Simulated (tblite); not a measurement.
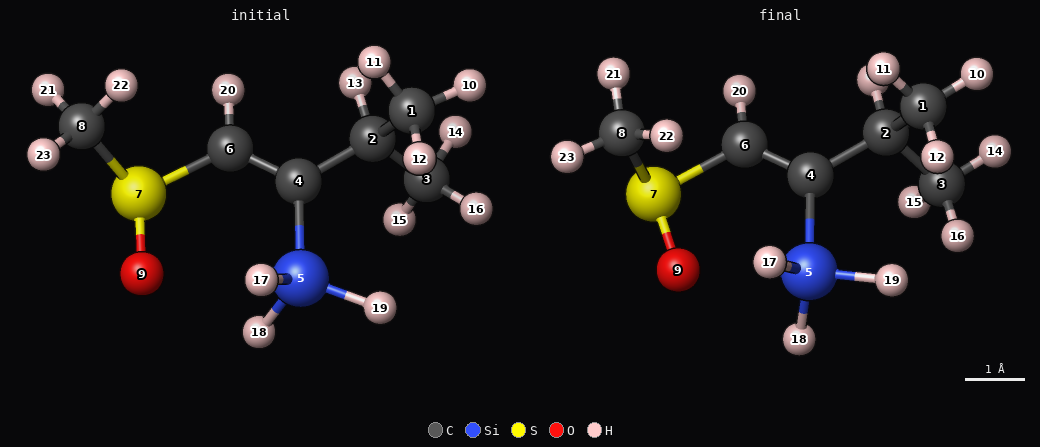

The structure of C$_{6}$H$_{14}$OSSi before (left) and after (right) a relaxation, at one scale.

The picture is a ball-and-stick view, seen at a tilt.

The calculation used GFN2-xTB geometry optimisation, gas phase in tblite 0.8.0. 

Q: What changed between the two?

A: The atom that moves furthest after the best rigid fit is H22 (1.03 Å). By element the largest moves are H 1.03 Å, O 0.42 Å, C 0.39 Å, S 0.32 Å, Si 0.24 Å. Among the contacts that change: Si5–O9 2.719 → 2.319 Å, C4–Si5 1.836 → 1.913 Å, C2–C3 1.473 → 1.528 Å, S7–C8 1.802 → 1.851 Å. Bond angles that change, for instance: H17–Si5–H18 108.6° → 124.1°, C6–S7–O9 115.6° → 102.7°, C6–S7–C8 106.8° → 95.4°. Among other motions, groups turn about S7–C8 by about 40°, C2–C3 by about 30°. The energy falls by 27.0 kcal/mol in 128 geometry steps. The run took 2.3 s on 1 thread of Arm Neoverse N1 (shared host).
